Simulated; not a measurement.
# Ga2BiP: short molecular dynamics of a 4-atom cell

How do the atoms of Ga2BiP (ordering on zincblende) move when started on their sites? Runs: PBE, 30 steps of 1 fs at constant energy, with velocities drawn for 1700 K; PBEsol, 30 steps of 3 fs under a Langevin thermostat at 450 K. The cell is a 1×1×1 supercell of the structure relaxed with r2SCAN.

Method: DFT, plane waves, PAW, no spin polarisation.

## 1. The starting structure

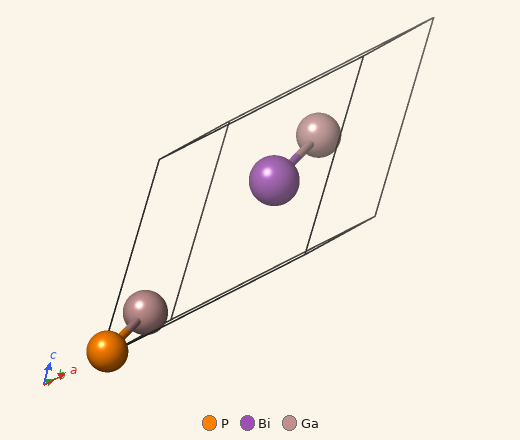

Start, viewed slightly off an axis; phosphorus orange, bismuth purple, gallium pink. Each atom of the cell is drawn once.

Coordinates:

```cif
data_structure
_symmetry_space_group_name_H-M 'P 1'
_symmetry_Int_Tables_number 1
_cell_length_a 7.2742
_cell_length_b 7.2742
_cell_length_c 7.2742
_cell_angle_alpha 33.281
_cell_angle_beta 33.281
_cell_angle_gamma 33.281
_cell_volume 103.19
loop_
_atom_site_label
_atom_site_type_symbol
_atom_site_fract_x
_atom_site_fract_y
_atom_site_fract_z
_atom_site_occupancy
P1 P 0.99986 0.99986 0.99986 1
Bi1 Bi 0.50125 0.50125 0.50125 1
Ga1 Ga 0.63467 0.63467 0.63467 1
Ga2 Ga 0.11422 0.11422 0.11422 1
```

## 2. Run 1: PBE

input.yaml reads:

```yaml
crystal:
  lattice:
    - [2.0830587626, 1.2026545373, 6.8649705947]
    - [-2.0830587626, 1.2026545373, 6.8649705947]
    - [0.0, -2.4053090747, 6.8649705947]
  atoms:
    - { symbol: P, position: [-0.0001383376, -0.0001383376, -0.0001383376] }
    - { symbol: Bi, position: [0.5012464725, 0.5012464725, 0.5012464725] }
    - { symbol: Ga, position: [0.6346737684, 0.6346737684, 0.6346737684] }
    - { symbol: Ga, position: [0.1142180967, 0.1142180967, 0.1142180967] }
kpoints:
  mp_grid: { grid: [4, 4, 4] }
hamiltonian:
  xc: pbe
scf:
  occupations: { method: fermi_dirac, width: 0.146 }
md:
  ensemble: nve
  temperature: 1700
  timestep: 1.0
  n_steps: 30
  initial_velocities: maxwell_boltzmann
  seed: 6553
```

The run is started by

```
$ dft run input.yaml --threads 4 --pin off --max-ram 3686MiB --backend cpu --events-out ev --progress --plain --runs-dir out
```

Log:

```text
Warning: md: disabling space-group detection — thermal motion breaks the input geometry's symmetry, so no spatial operation reduces the k-mesh or symmetrises the density; time reversal is kept, so that k and −k are solved as one point where they differ and the mesh holds both, and exact exchange and, on two spinor components, a DFT+U term hold to it where the run has them: on two components no moment then forms, and a state that bears one, which a typed moment (crystal.atoms[].spin; refused beside efield: under a hybrid functional) reaches, can lie lower, under hf by electronvolts; crystal.symmetry.detect: false (a key that needs symmetry detection or time reversal refuses this as the deck is read) with time_reversal: false beside it drops time reversal too
Warning: RAYON_NUM_THREADS=4 ignored (pool sized by the plan → 4); use --threads N
basis.fft_grid_basis auto: the FFT boxes are laid along the combinations [[1, 0, -1], [0, 1, -1], [0, 0, 1]] of the cell's own vectors, 4.166, 4.166 and 7.274 Å long. The dense box has 30×30×50 points. Along the cell's own vectors, as sized, it would have 50×50×50, 2.78 times as many. Of the 6 symmetry operations that the crystal satisfies within crystal.symmetry.tolerance (time reversal apart; of a slab, those that keep its plane) the dense box along the cell's own vectors carries 6, and the one as laid loses 4 of those. basis.fft_grid_basis: typed keeps the cell's own vectors: state it where this run's energies or levels are differenced outside the engine with another run's, or held beside a run that keeps those vectors.
band count auto-derived: 29 (N_el = 46.0; filled up to band 23; 28 by the electrons, moments and atoms)
Engine: dft, aarch64-unknown-linux-gnu
Pseudopotentials: kind: paw
Pseudopotential: P, paw, valence charge 5, recommended cutoff 420 eV (normal), P.paw
Pseudopotential: Bi, paw, valence charge 15, recommended cutoff 420 eV (normal), Bi.paw
Pseudopotential: Ga, paw, valence charge 13, recommended cutoff 420 eV (normal), Ga.paw
Functional definition: PBE
  parameter kappa = 0.804
  parameter beta = 0.06672455060314922
  exchange = pbe_x(kappa = kappa, mu = beta*pi^2/3)
  correlation = pbe_c(beta = beta)
Crystal: 4 atoms, lattice volume = 103.189 Å³
Basis set: ecut = 420 eV, 1973 PW (Γ), FFT grids on a1−a3, a2−a3, a3, exchange–correlation on 60×60×100 points (8 copies of the dense FFT grid, shifted against one another)
Bands: 29, of which v1, the nominal top of the filled ones, is band 23 counted from 1 (22 counted from 0)
Symmetry: 1 space group operations
k-points: 36 of 64 (time reversal used)
Non-local potential: P, projectors of the file, l = 0: 2, l = 1: 2, l = 2: 2
Non-local potential: Bi, projectors of the file, l = 0: 2, l = 1: 2, l = 2: 2, l = 3: 2
Non-local potential: Ga, projectors of the file, l = 0: 2, l = 1: 2, l = 2: 3, l = 3: 1
PAW form: soft (Blöchl's): semilocal exchange-correlation on the pseudo side does not see the compensation charge
PAW one-centre angular grid: P, 110 points (default); XC on 64 Gauss nodes
PAW one-centre angular grid: Bi, 590 points (default); XC on 64 Gauss nodes
PAW one-centre angular grid: Ga, 590 points (default); XC on 64 Gauss nodes
Initial density: superposition of atomic densities (neutral atoms: chi_scale 0, normalization atom), corrected by the library's trained network
Initial wavefunctions: pseudopotential atomic-orbital guess
Functional: x = pbe(κ = 0.804, μ = 0.2195149727645171), c = pbe(β = 0.06672455060314922)
SCF iter   1: F=—  HF=-20718.453880 eV  |F-HF|=—  |Δ(HF+E_count)|=         —  Δρ=2.00e-3  dr2=1.11e-2  ethr=1.77e-3  ⟨swp⟩=6.4  Hψ=4879  notcnv=0
preconditioner: auto → LDOS  [metal: Δε(μ)=0.161 eV  Ē_g=16.656 eV  σ=0.146 eV  W_gap=0.26  n_scr=28 (ndim 8)  ℏωp=24.8 eV  f_vac=0.045  D(μ)=0.71/eV (n_scr^D=2)  β→1.0]
SCF iter   2: F=—  HF=-20718.452396 eV  |F-HF|=—  |Δ(HF+E_count)|=   1.48e-3  Δρ=1.09e-3  dr2=3.47e-3  ethr=2.41e-5  ⟨swp⟩=2.9  Hψ=2352  notcnv=0
SCF iter   3: F=—  HF=-20718.451659 eV  |F-HF|=—  |Δ(HF+E_count)|=   7.37e-4  Δρ=4.68e-4  dr2=8.06e-4  ethr=7.54e-6  ⟨swp⟩=2.0  Hψ=1888  notcnv=0
SCF iter   4: F=—  HF=-20718.451441 eV  |F-HF|=—  |Δ(HF+E_count)|=   2.18e-4  Δρ=7.92e-5  dr2=1.28e-5  ethr=1.75e-6  ⟨swp⟩=2.0  Hψ=1706  notcnv=0
SCF iter   5: F=—  HF=-20718.451431 eV  |F-HF|=—  |Δ(HF+E_count)|=   9.98e-6  Δρ=1.98e-5  dr2=9.92e-7  ethr=2.78e-8  ⟨swp⟩=2.2  Hψ=1873  notcnv=0
SCF iter   6: F=—  HF=-20718.451435 eV  |F-HF|=—  |Δ(HF+E_count)|=   4.05e-6  Δρ=7.88e-6  dr2=6.36e-8  ethr=2.16e-9  ⟨swp⟩=3.1  Hψ=1925  notcnv=0
SCF iter   7: F=—  HF=-20718.451435 eV  |F-HF|=—  |Δ(HF+E_count)|=   4.82e-9  Δρ=2.06e-6  dr2=5.19e-9  ethr=1.38e-10  ⟨swp⟩=2.1  Hψ=1753  notcnv=0
SCF iter   8: F=-20718.451435 eV  HF=-20718.451435 eV  |F-HF|=4.40e-10  |Δ(HF+E_count)|=   3.56e-9  Δρ=7.06e-7  dr2=6.40e-10  ethr=8.70e-12  ⟨swp⟩=5.4  Hψ=3959  notcnv=0
SCF 1 converged in 8 iterations: F = -20718.451435 eV  dr2 = 6.40e-10
md step     0: t =     0.00 fs  T =  1700.0 K  F+E_penalty+E_count = -20718.45143540 eV  E_kin = 0.659226 eV  conserved = -20717.79220940 eV  (8 SCF iters)
Initial density: handed on by an earlier stage of this run
Initial wavefunctions: those handed on with the density
iter 1 solved again at ethr=6.00e-7 eV; its pass at ethr=3.10e-3 eV (dr2=2.76e-4 eV) is discarded
SCF iter   1: F=—  HF=-20718.451631 eV  |F-HF|=—  |Δ(HF+E_count)|=         —  Δρ=6.43e-4  dr2=2.83e-4  ethr=6.00e-7  ⟨swp⟩=2.9  Hψ=6071  notcnv=0
preconditioner: auto → LDOS  [metal: Δε(μ)=0.113 eV  Ē_g=16.661 eV  σ=0.146 eV  W_gap=0.18  n_scr=28 (ndim 8)  ℏωp=24.8 eV  f_vac=0.043  D(μ)=0.73/eV (n_scr^D=2)  β→1.0]
SCF iter   2: F=—  HF=-20718.451629 eV  |F-HF|=—  |Δ(HF+E_count)|=   1.54e-6  Δρ=2.40e-4  dr2=1.29e-4  ethr=6.00e-7  ⟨swp⟩=2.0  Hψ=1699  notcnv=0
SCF iter   3: F=—  HF=-20718.451591 eV  |F-HF|=—  |Δ(HF+E_count)|=   3.88e-5  Δρ=6.84e-5  dr2=1.74e-5  ethr=2.81e-7  ⟨swp⟩=2.9  Hψ=2026  notcnv=0
SCF iter   4: F=—  HF=-20718.451581 eV  |F-HF|=—  |Δ(HF+E_count)|=   9.54e-6  Δρ=1.95e-5  dr2=8.94e-7  ethr=3.79e-8  ⟨swp⟩=2.5  Hψ=1945  notcnv=0
SCF iter   5: F=—  HF=-20718.451579 eV  |F-HF|=—  |Δ(HF+E_count)|=   1.70e-6  Δρ=4.06e-6  dr2=1.30e-8  ethr=1.94e-9  ⟨swp⟩=3.1  Hψ=2080  notcnv=0
SCF iter   6: F=-20718.451579 eV  HF=-20718.451579 eV  |F-HF|=1.53e-10  |Δ(HF+E_count)|=   8.95e-9  Δρ=1.14e-6  dr2=1.36e-9  ethr=8.70e-12  ⟨swp⟩=5.8  Hψ=4061  notcnv=0
SCF 2 converged in 6 iterations: F = -20718.451579 eV  dr2 = 1.36e-9
md step     1: t =     1.00 fs  T =  1700.4 K  F+E_penalty+E_count = -20718.45157933 eV  E_kin = 0.659369 eV  conserved = -20717.79221050 eV  (6 SCF iters)
iter 1 solved again at ethr=6.06e-7 eV; its pass at ethr=3.10e-3 eV (dr2=2.79e-4 eV) is discarded
SCF iter   1: F=—  HF=-20718.449066 eV  |F-HF|=—  |Δ(HF+E_count)|=         —  Δρ=6.43e-4  dr2=2.87e-4  ethr=6.06e-7  ⟨swp⟩=2.9  Hψ=6050  notcnv=0
preconditioner: auto → LDOS  [metal: Δε(μ)=0.002 eV  Ē_g=16.660 eV  σ=0.146 eV  W_gap=0.00  n_scr=28 (ndim 8)  ℏωp=24.8 eV  f_vac=0.043  D(μ)=0.73/eV (n_scr^D=2)  β→1.0]
SCF iter   2: F=—  HF=-20718.449063 eV  |F-HF|=—  |Δ(HF+E_count)|=   3.06e-6  Δρ=2.43e-4  dr2=1.32e-4  ethr=6.06e-7  ⟨swp⟩=2.0  Hψ=1700  notcnv=0
SCF iter   3: F=—  HF=-20718.449025 eV  |F-HF|=—  |Δ(HF+E_count)|=   3.85e-5  Δρ=6.76e-5  dr2=1.68e-5  ethr=2.88e-7  ⟨swp⟩=2.9  Hψ=2047  notcnv=0
SCF iter   4: F=—  HF=-20718.449007 eV  |F-HF|=—  |Δ(HF+E_count)|=   1.79e-5  Δρ=1.96e-5  dr2=9.40e-7  ethr=3.65e-8  ⟨swp⟩=2.2  Hψ=1881  notcnv=0
SCF iter   5: F=—  HF=-20718.449011 eV  |F-HF|=—  |Δ(HF+E_count)|=   3.96e-6  Δρ=4.10e-6  dr2=1.32e-8  ethr=2.04e-9  ⟨swp⟩=3.1  Hψ=2079  notcnv=0
SCF iter   6: F=-20718.449011 eV  HF=-20718.449011 eV  |F-HF|=1.60e-10  |Δ(HF+E_count)|=   9.08e-9  Δρ=1.14e-6  dr2=1.37e-9  ethr=8.70e-12  ⟨swp⟩=5.8  Hψ=4053  notcnv=0
SCF 3 converged in 6 iterations: F = -20718.449011 eV  dr2 = 1.37e-9
md step     2: t =     2.00 fs  T =  1693.7 K  F+E_penalty+E_count = -20718.44901077 eV  E_kin = 0.656801 eV  conserved = -20717.79221005 eV  (6 SCF iters)
[... from here on, the SCF cycles and remarks between the steps are left out ...]
md step     3: t =     3.00 fs  T =  1680.2 K  F+E_penalty+E_count = -20718.44374730 eV  E_kin = 0.651539 eV  conserved = -20717.79220791 eV  (6 SCF iters)
md step     4: t =     4.00 fs  T =  1659.8 K  F+E_penalty+E_count = -20718.43583407 eV  E_kin = 0.643630 eV  conserved = -20717.79220403 eV  (6 SCF iters)
md step     5: t =     5.00 fs  T =  1632.7 K  F+E_penalty+E_count = -20718.42534436 eV  E_kin = 0.633146 eV  conserved = -20717.79219830 eV  (2 SCF iters)
md step     6: t =     6.00 fs  T =  1599.3 K  F+E_penalty+E_count = -20718.41237985 eV  E_kin = 0.620189 eV  conserved = -20717.79219071 eV  (3 SCF iters)
md step     7: t =     7.00 fs  T =  1559.9 K  F+E_penalty+E_count = -20718.39707059 eV  E_kin = 0.604889 eV  conserved = -20717.79218137 eV  (3 SCF iters)
md step     8: t =     8.00 fs  T =  1514.8 K  F+E_penalty+E_count = -20718.37957463 eV  E_kin = 0.587404 eV  conserved = -20717.79217032 eV  (3 SCF iters)
md step     9: t =     9.00 fs  T =  1464.5 K  F+E_penalty+E_count = -20718.36007732 eV  E_kin = 0.567920 eV  conserved = -20717.79215761 eV  (3 SCF iters)
md step    10: t =    10.00 fs  T =  1409.7 K  F+E_penalty+E_count = -20718.33879023 eV  E_kin = 0.546647 eV  conserved = -20717.79214342 eV  (6 SCF iters)
md step    11: t =    11.00 fs  T =  1350.8 K  F+E_penalty+E_count = -20718.31594960 eV  E_kin = 0.523822 eV  conserved = -20717.79212779 eV  (3 SCF iters)
md step    12: t =    12.00 fs  T =  1288.6 K  F+E_penalty+E_count = -20718.29181442 eV  E_kin = 0.499704 eV  conserved = -20717.79211076 eV  (3 SCF iters)
md step    13: t =    13.00 fs  T =  1223.8 K  F+E_penalty+E_count = -20718.26666403 eV  E_kin = 0.474571 eV  conserved = -20717.79209259 eV  (3 SCF iters)
md step    14: t =    14.00 fs  T =  1157.2 K  F+E_penalty+E_count = -20718.24079532 eV  E_kin = 0.448722 eV  conserved = -20717.79207347 eV  (2 SCF iters)
md step    15: t =    15.00 fs  T =  1089.4 K  F+E_penalty+E_count = -20718.21451933 eV  E_kin = 0.422466 eV  conserved = -20717.79205364 eV  (3 SCF iters)
md step    16: t =    16.00 fs  T =  1021.5 K  F+E_penalty+E_count = -20718.18815760 eV  E_kin = 0.396124 eV  conserved = -20717.79203334 eV  (2 SCF iters)
md step    17: t =    17.00 fs  T =   954.2 K  F+E_penalty+E_count = -20718.16203785 eV  E_kin = 0.370025 eV  conserved = -20717.79201290 eV  (3 SCF iters)
md step    18: t =    18.00 fs  T =   888.4 K  F+E_penalty+E_count = -20718.13648946 eV  E_kin = 0.344497 eV  conserved = -20717.79199259 eV  (2 SCF iters)
md step    19: t =    19.00 fs  T =   824.9 K  F+E_penalty+E_count = -20718.11183842 eV  E_kin = 0.319866 eV  conserved = -20717.79197279 eV  (3 SCF iters)
md step    20: t =    20.00 fs  T =   764.5 K  F+E_penalty+E_count = -20718.08840213 eV  E_kin = 0.296448 eV  conserved = -20717.79195390 eV  (6 SCF iters)
md step    21: t =    21.00 fs  T =   708.0 K  F+E_penalty+E_count = -20718.06648384 eV  E_kin = 0.274548 eV  conserved = -20717.79193617 eV  (2 SCF iters)
md step    22: t =    22.00 fs  T =   656.2 K  F+E_penalty+E_count = -20718.04636710 eV  E_kin = 0.254447 eV  conserved = -20717.79191994 eV  (3 SCF iters)
md step    23: t =    23.00 fs  T =   609.6 K  F+E_penalty+E_count = -20718.02831021 eV  E_kin = 0.236405 eV  conserved = -20717.79190560 eV  (2 SCF iters)
md step    24: t =    24.00 fs  T =   569.0 K  F+E_penalty+E_count = -20718.01254090 eV  E_kin = 0.220647 eV  conserved = -20717.79189347 eV  (3 SCF iters)
md step    25: t =    25.00 fs  T =   534.8 K  F+E_penalty+E_count = -20717.99925130 eV  E_kin = 0.207367 eV  conserved = -20717.79188381 eV  (3 SCF iters)
md step    26: t =    26.00 fs  T =   507.3 K  F+E_penalty+E_count = -20717.98859351 eV  E_kin = 0.196717 eV  conserved = -20717.79187689 eV  (2 SCF iters)
md step    27: t =    27.00 fs  T =   486.9 K  F+E_penalty+E_count = -20717.98067590 eV  E_kin = 0.188803 eV  conserved = -20717.79187289 eV  (3 SCF iters)
md step    28: t =    28.00 fs  T =   473.7 K  F+E_penalty+E_count = -20717.97556022 eV  E_kin = 0.183688 eV  conserved = -20717.79187193 eV  (2 SCF iters)
md step    29: t =    29.00 fs  T =   467.8 K  F+E_penalty+E_count = -20717.97325983 eV  E_kin = 0.181386 eV  conserved = -20717.79187407 eV  (2 SCF iters)
iter 1 solved again at ethr=1.23e-7 eV; its pass at ethr=3.10e-3 eV (dr2=5.65e-5 eV) is discarded
SCF iter   1: F=—  HF=-20717.973744 eV  |F-HF|=—  |Δ(HF+E_count)|=         —  Δρ=2.82e-4  dr2=3.73e-5  ethr=1.23e-7  ⟨swp⟩=4.6  Hψ=6225  notcnv=0
preconditioner: auto → LDOS  [metal: Δε(μ)=0.176 eV  Ē_g=16.640 eV  σ=0.146 eV  W_gap=0.29  n_scr=28 (ndim 8)  ℏωp=24.8 eV  f_vac=0.035  D(μ)=0.96/eV (n_scr^D=2)  β→1.0]
SCF iter   2: F=—  HF=-20717.973742 eV  |F-HF|=—  |Δ(HF+E_count)|=   2.32e-6  Δρ=6.47e-5  dr2=7.82e-6  ethr=8.10e-8  ⟨swp⟩=2.2  Hψ=1676  notcnv=0
SCF iter   3: F=—  HF=-20717.973739 eV  |F-HF|=—  |Δ(HF+E_count)|=   2.10e-6  Δρ=2.44e-5  dr2=1.93e-6  ethr=1.70e-8  ⟨swp⟩=2.0  Hψ=1826  notcnv=0
SCF iter   4: F=—  HF=-20717.973739 eV  |F-HF|=—  |Δ(HF+E_count)|=   4.62e-7  Δρ=6.90e-6  dr2=7.20e-8  ethr=4.19e-9  ⟨swp⟩=3.0  Hψ=1903  notcnv=0
SCF iter   5: F=-20717.973739 eV  HF=-20717.973739 eV  |F-HF|=2.15e-10  |Δ(HF+E_count)|=   2.24e-8  Δρ=1.43e-6  dr2=2.58e-9  ethr=8.70e-12  ⟨swp⟩=4.5  Hψ=5013  notcnv=0
SCF 31 converged in 5 iterations: F = -20717.973739 eV  dr2 = 2.58e-9
md step    30: t =    30.00 fs  T =   469.0 K  F+E_penalty+E_count = -20717.97373894 eV  E_kin = 0.181860 eV  conserved = -20717.79187934 eV  (5 SCF iters)
SCF converged after 5 iterations
Free energy (F): -20717.973739 eV
Harris-Foulkes:  -20717.973739 eV  (|F-HF|=2.15e-10)
Internal energy: -20717.901721 eV  (E = F + TS)
E sigma→0 (E₀):  -20717.937730 eV
Entropy (-TS):   -0.072018 eV (-18.005 meV/atom)
Fermi energy:    7.961242 eV
--- Per-component energies (eV) ---
  E_band       = -256.533305
  E_kinetic    = 605.203694
  E_local      = -6112.029513  (includes V_loc(G=0)·N_el)
  E_nonlocal   = 1440.059642
  E_hartree    = 2621.243409
  E_xc         = -350.324240
  E_vxc        = -320.178010  (∫ρ·V_xc dr)
  E_paw        = -15208.298938  (= ΣΔE_a)
  E_vpaw       = -1112.075715  (= ΣTr[D̂ρ^β])
  E_aug_tail   = -0.000668  (compensation charges beyond the density's cutoff)
  E_ewald      = -3713.755108
  E_smearing   = -0.072018  (= −TS)
  E_closure    = -0.000000  (closes the sum)
  Σ components = -20717.973739   (vs F -20717.973739, Δ=0.00e0)
--- Forces (eV/Å), atoms counted from 1 ---
  atom   1  P     -0.05990323     2.29797273    -0.78827974
  atom   2  Bi    -0.26975567    -0.89344243    -0.60098529
  atom   3  Ga     0.05046384    -2.24828130     0.20846523
  atom   4  Ga     0.27919229     0.84375244     1.18080615
  max |Σ_I F_I| component: 6.36e-6 eV/Å
--- MD trajectory: 30 steps, t = 0.0 → 30.0 fs ---
  final state: T = 469.0 K   F+E_penalty+E_count = -20717.97373894 eV   E_kin = 0.181860 eV
  conserved energy: peak-to-peak 3.386e-4 eV (8.464e-5 eV/atom) over 30.0 fs
```

It took 78 s on 4 threads of Arm Neoverse N1, shared host; peak memory 0.5 GiB.

## 3. Frames and traces

The trajectory, every 2 steps (energies from step 0); msd is the mean square displacement from the start, the centre of mass held:

```
time (fs)  T (K)  potential energy change (meV/atom)  total energy change (meV/atom)  msd P (Å²)  msd Ga (Å²)  msd Bi (Å²)
      0.0   1700                                 0.0                            0.00       0.000        0.000        0.000
      2.0   1694                                 0.6                            0.00       0.001        0.000        0.000
      4.0   1660                                 3.9                            0.00       0.002        0.001        0.000
      6.0   1599                                 9.8                            0.00       0.005        0.002        0.000
      8.0   1515                                18.0                            0.01       0.009        0.003        0.001
     10.0   1410                                28.2                            0.02       0.014        0.004        0.001
     12.0   1289                                39.9                            0.02       0.019        0.006        0.001
     14.0   1157                                52.7                            0.03       0.025        0.008        0.002
     16.0   1022                                65.8                            0.04       0.031        0.010        0.002
     18.0    888                                78.7                            0.05       0.036        0.012        0.003
     20.0    764                                90.8                            0.06       0.041        0.014        0.004
     22.0    656                               101.3                            0.07       0.045        0.016        0.004
     24.0    569                               109.7                            0.08       0.048        0.018        0.005
     26.0    507                               115.7                            0.08       0.050        0.020        0.006
     28.0    474                               119.0                            0.08       0.051        0.022        0.006
     30.0    469                               119.4                            0.08       0.050        0.024        0.007
```

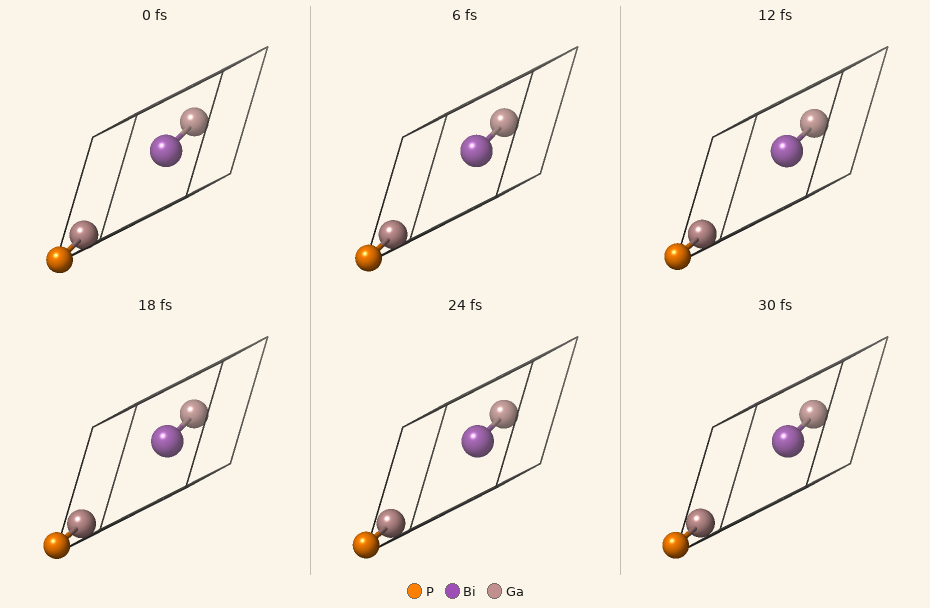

Six frames of the run, seen slightly off an axis. Each atom of the cell is drawn once. Atoms are followed across the cell's faces. Sticks are the contacts of the first frame, kept unless stretched by 40 %.

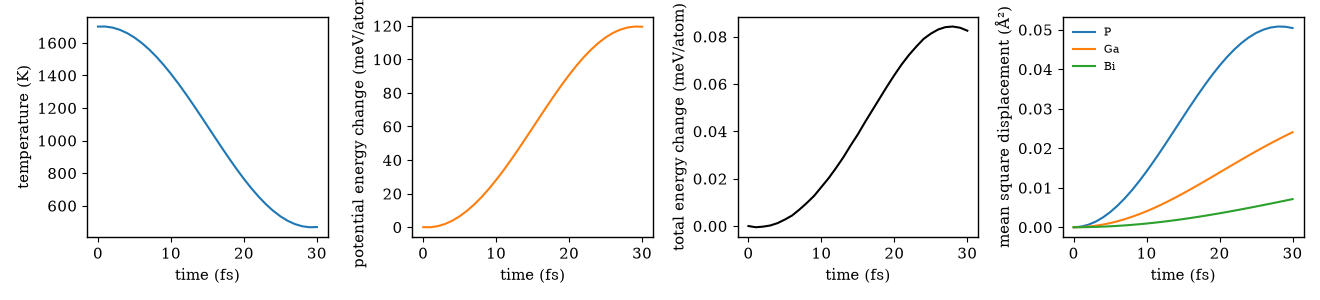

Time series of the run, each on its own scale.

## 4. Frames from the trajectory

Extended XYZ, with forces in eV/Å:

```xyz
4
Lattice="2.083 1.203 6.865 -2.083 1.203 6.865 0.000 -2.405 6.865" Properties=species:S:1:pos:R:3:forces:R:3 pbc="T T T" time_fs=4.0 T=1660 dE=0.0156
P    -0.005   -0.049    0.007   -0.023    0.427   -0.385
Bi    0.004    0.009   10.330   -0.042   -0.212    0.103
Ga   -0.010    0.017   13.066    0.026   -0.407    0.333
Ga   -0.001   -0.023    2.332    0.039    0.192   -0.051
4
Lattice="2.083 1.203 6.865 -2.083 1.203 6.865 0.000 -2.405 6.865" Properties=species:S:1:pos:R:3:forces:R:3 pbc="T T T" time_fs=8.0 T=1515 dE=0.0719
P    -0.009   -0.095    0.014   -0.037    0.871   -0.577
Bi    0.009    0.018   10.338   -0.085   -0.391   -0.035
Ga   -0.019    0.033   13.062    0.041   -0.837    0.354
Ga   -0.002   -0.045    2.311    0.081    0.357    0.258
4
Lattice="2.083 1.203 6.865 -2.083 1.203 6.865 0.000 -2.405 6.865" Properties=species:S:1:pos:R:3:forces:R:3 pbc="T T T" time_fs=11.0 T=1351 dE=0.1355
P    -0.013   -0.127    0.018   -0.043    1.202   -0.693
Bi    0.012    0.025   10.343   -0.118   -0.506   -0.129
Ga   -0.027    0.044   13.059    0.047   -1.161    0.342
Ga   -0.003   -0.061    2.295    0.114    0.465    0.480
4
Lattice="2.083 1.203 6.865 -2.083 1.203 6.865 0.000 -2.405 6.865" Properties=species:S:1:pos:R:3:forces:R:3 pbc="T T T" time_fs=15.0 T=1089 dE=0.2369
P    -0.018   -0.165    0.020   -0.046    1.616   -0.802
Bi    0.016    0.033   10.350   -0.159   -0.633   -0.244
Ga   -0.036    0.056   13.056    0.049   -1.572    0.299
Ga   -0.003   -0.082    2.276    0.156    0.588    0.747
4
Lattice="2.083 1.203 6.865 -2.083 1.203 6.865 0.000 -2.405 6.865" Properties=species:S:1:pos:R:3:forces:R:3 pbc="T T T" time_fs=19.0 T=825 dE=0.3396
P    -0.023   -0.194    0.018   -0.047    1.968   -0.857
Bi    0.020    0.041   10.357   -0.197   -0.734   -0.347
Ga   -0.045    0.064   13.054    0.048   -1.922    0.244
Ga   -0.003   -0.101    2.258    0.196    0.688    0.960
4
Lattice="2.083 1.203 6.865 -2.083 1.203 6.865 0.000 -2.405 6.865" Properties=species:S:1:pos:R:3:forces:R:3 pbc="T T T" time_fs=22.0 T=656 dE=0.4051
P    -0.028   -0.210    0.014   -0.047    2.166   -0.866
Bi    0.023    0.047   10.362   -0.221   -0.793   -0.419
Ga   -0.052    0.068   13.053    0.046   -2.120    0.209
Ga   -0.003   -0.115    2.246    0.223    0.747    1.076
4
Lattice="2.083 1.203 6.865 -2.083 1.203 6.865 0.000 -2.405 6.865" Properties=species:S:1:pos:R:3:forces:R:3 pbc="T T T" time_fs=26.0 T=507 dE=0.4628
P    -0.033   -0.221    0.005   -0.051    2.311   -0.844
Bi    0.026    0.053   10.369   -0.249   -0.852   -0.511
Ga   -0.061    0.069   13.051    0.046   -2.264    0.188
Ga   -0.003   -0.131    2.232    0.254    0.805    1.166
4
Lattice="2.083 1.203 6.865 -2.083 1.203 6.865 0.000 -2.405 6.865" Properties=species:S:1:pos:R:3:forces:R:3 pbc="T T T" time_fs=30.0 T=469 dE=0.4777
P    -0.039   -0.221   -0.009   -0.060    2.298   -0.788
Bi    0.030    0.060   10.375   -0.270   -0.893   -0.601
Ga   -0.071    0.065   13.051    0.050   -2.248    0.208
Ga   -0.002   -0.146    2.221    0.279    0.844    1.181
```

[end of part 1 of 2]
